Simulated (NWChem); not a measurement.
**Single-point calculation, with input and output: CH3NO**

System: CH3NO (formaldoxime), SMILES C=NO.
Method: r2SCANh/x2c-SVPall-2c, GKS, X2C-SO (NWChem 7.3.0).

The geometry comes from this level: GFN2-xTB.

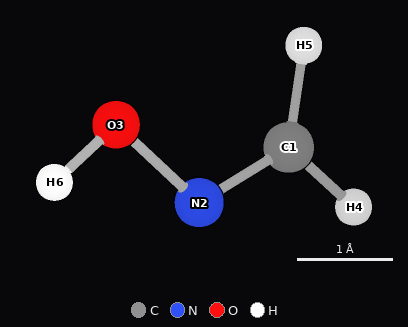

**Figure 1.** The structure (ball-and-stick view, seen at a tilt; atoms are numbered from 1 in the order of the input). Bond lengths as drawn: C–H 1.08 to 1.09 Å, C–N 1.26 Å, H–O 0.97 Å and N–O 1.39 Å.

**Input file**
```
echo
start ch3no
title "CH3NO energy"
memory 2200 mb

geometry units au noautosym nocenter noautoz
C  -1.22259611  0.54254037 -1.01688052
N  -0.09348475 -1.04581223  0.33801531
O   2.11666333 -0.21830116  1.48196102
H  -2.93882648 -0.08220309 -1.90943597
H  -0.57596963  2.46635715 -1.32707907
H   2.71419474 -1.66258104  2.43340033
end

basis_set spherical bse
C library x2c-SVPall-2c
N library x2c-SVPall-2c
O library x2c-SVPall-2c
H library x2c-SVPall-2c
end

relativistic
x2c on
end

dft
xc hyb_mgga_xc_r2scanh
mult 1
grid fine
direct
iterations 60
print low
end

task sodft energy
```

Launch command:
```bash
nwchem ch3no.nw > ch3no.out
```

**Log**
```
============================== echo of input deck ==============================
echo
start ch3no
title "CH3NO energy"
memory 2200 mb

geometry units au noautosym nocenter noautoz
C  -1.22259611  0.54254037 -1.01688052
N  -0.09348475 -1.04581223  0.33801531
O   2.11666333 -0.21830116  1.48196102
H  -2.93882648 -0.08220309 -1.90943597
H  -0.57596963  2.46635715 -1.32707907
H   2.71419474 -1.66258104  2.43340033
end

basis_set spherical bse
C library x2c-SVPall-2c
N library x2c-SVPall-2c
O library x2c-SVPall-2c
H library x2c-SVPall-2c
end

relativistic
x2c on
end

dft
xc hyb_mgga_xc_r2scanh
mult 1
grid fine
direct
iterations 60
print low
end

task sodft energy
================================================================================

             Northwest Computational Chemistry Package (NWChem) 7.3.0
             --------------------------------------------------------

           Job information
           ---------------

    nwchem branch   = 7.3.0
    use scalapack   = T
    input           = ch3no.nw
    prefix          = ch3no.
    data base       = ./ch3no.db
    status          = startup
    nproc           =        1

           Memory information
           ------------------

    heap     =     72089594 doubles =      550.0 Mbytes
    stack    =     72089599 doubles =      550.0 Mbytes
    global   =    144179200 doubles =     1100.0 Mbytes (distinct from heap & stack)
    total    =    288358393 doubles =     2200.0 Mbytes
    verify   = yes
    hardfail = no

           Directory information
           ---------------------

  0 permanent = .
  0 scratch   = .

                                NWChem Input Module
                                -------------------

                                   CH3NO energy
                                   ------------

                             Geometry "geometry" -> ""
                             -------------------------

 Output coordinates in a.u. (scale by  1.000000000 to convert to a.u.)

  No.       Tag          Charge          X              Y              Z
 ---- ---------------- ---------- -------------- -------------- --------------
    1 C                    6.0000    -1.22259611     0.54254037    -1.01688052
    2 N                    7.0000    -0.09348475    -1.04581223     0.33801531
    3 O                    8.0000     2.11666333    -0.21830116     1.48196102
    4 H                    1.0000    -2.93882648    -0.08220309    -1.90943597
    5 H                    1.0000    -0.57596963     2.46635715    -1.32707907
    6 H                    1.0000     2.71419474    -1.66258104     2.43340033

      Atomic Mass
      -----------

      C                 12.000000
      N                 14.003070
      O                 15.994910
      H                  1.007825

 Effective nuclear repulsion energy (a.u.)      70.8741480744

            Nuclear Dipole moment (a.u.)
            ----------------------------
        X                 Y               Z
 ---------------- ---------------- ----------------
     8.1427353600    -5.0902796500     7.3173975000

            XYZ format geometry
            -------------------
     6
 geometry
 C                    -0.64697005     0.28710002    -0.53811004
 N                    -0.04947000    -0.55342004     0.17887001
 O                     1.12009008    -0.11552001     0.78422006
 H                    -1.55516011    -0.04350001    -1.01043007
 H                    -0.30479002     1.30514009    -0.70226005
 H                     1.43629011    -0.87980006     1.28770009

 ==============================================================================
                                internuclear distances
 ------------------------------------------------------------------------------
       center one      |      center two      | atomic units |       a.u.
 ------------------------------------------------------------------------------
    2 N                |   1 C                |     2.37350  |     2.37350
    3 O                |   2 N                |     2.62262  |     2.62262
    4 H                |   1 C                |     2.03283  |     2.03283
    5 H                |   1 C                |     2.05315  |     2.05315
    6 H                |   3 O                |     1.82982  |     1.82982
 ------------------------------------------------------------------------------
                         number of included internuclear distances:          5
 ==============================================================================

 ==============================================================================
                                 internuclear angles
 ------------------------------------------------------------------------------
        center 1       |       center 2       |       center 3       |  degrees
 ------------------------------------------------------------------------------
    2 N                |   1 C                |   4 H                |   116.53
    2 N                |   1 C                |   5 H                |   124.30
    4 H                |   1 C                |   5 H                |   119.18
    1 C                |   2 N                |   3 O                |   116.02
    2 N                |   3 O                |   6 H                |   104.65
 ------------------------------------------------------------------------------
                            number of included internuclear angles:          5
 ==============================================================================

 ------------------------------------------------------------------------
 input_parse: unknown directive basis_set                                                                                                                                                                                                                                                                         0
 ------------------------------------------------------------------------
 ------------------------------------------------------------------------
  current input line :
    15: basis_set spherical bse
 ------------------------------------------------------------------------
 ------------------------------------------------------------------------
 There is an error in the input file
 ------------------------------------------------------------------------

0:input_parse: unknown directive basis_set:Received an Error in Communication
  Errorcode: -1
```

**What the run reported**

| quantity | value |
| --- | --- |
| outcome | refused by the program |
| hardware | 1 thread of AMD EPYC (Zen 3), 24 GiB of memory available, shared host |

**Diagnosis**

Some settings of this run were drawn to be unusual or wrong (keyword set to basis_set (from basis)). The program refused the input: “input_parse: unknown directive basis_set”

The NWChem run behind this (6 atoms in its input) lasted 0.59 s of wall time on one thread of AMD EPYC 7B13 (Zen 3). The machine was shared, so the time is rough.
